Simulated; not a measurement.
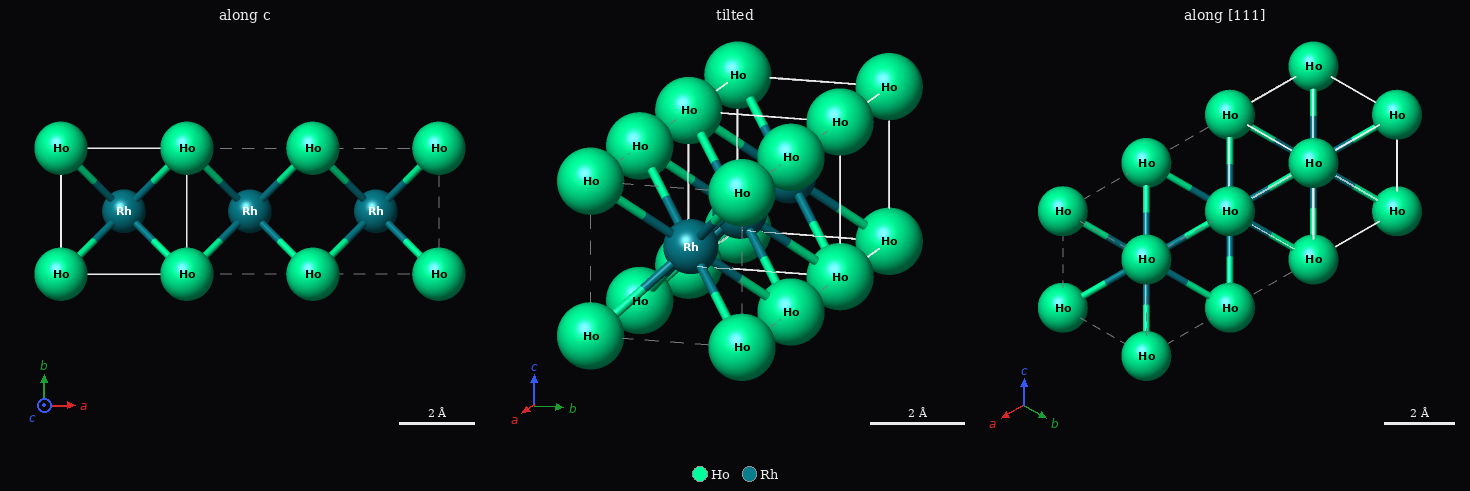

A ball-and-stick rendering, viewed along the c axis, slightly off an axis and along [111]. One conventional unit cell is drawn solid; the view covers 3×1×1 cells.

The material is HoRh. The symmetry is that of Pm-3m (No. 221), on a primitive cubic lattice. The prototype is caesium chloride (CsCl, B2) type. Counting shared atoms by their share gives 1 Ho, 1 Rh, or 2 atoms. Ho bonds to eight Rh in a cubic arrangement at about 2.9 Å. About every Rh there are eight Ho in a cubic arrangement at about 2.9 Å. The bonds build a three-dimensional framework.

Its origin is a structure type known for this compound. Earlier steps of the study may have refined or changed the cell and positions. A calculation with the program used it as input.

Timing: the PBE single point behind this (2 atoms in its input) took 25 s of wall time on 2 threads of Arm Neoverse V1, with a peak memory of 0.52 GiB. The host was shared with other jobs. The program was a development build.
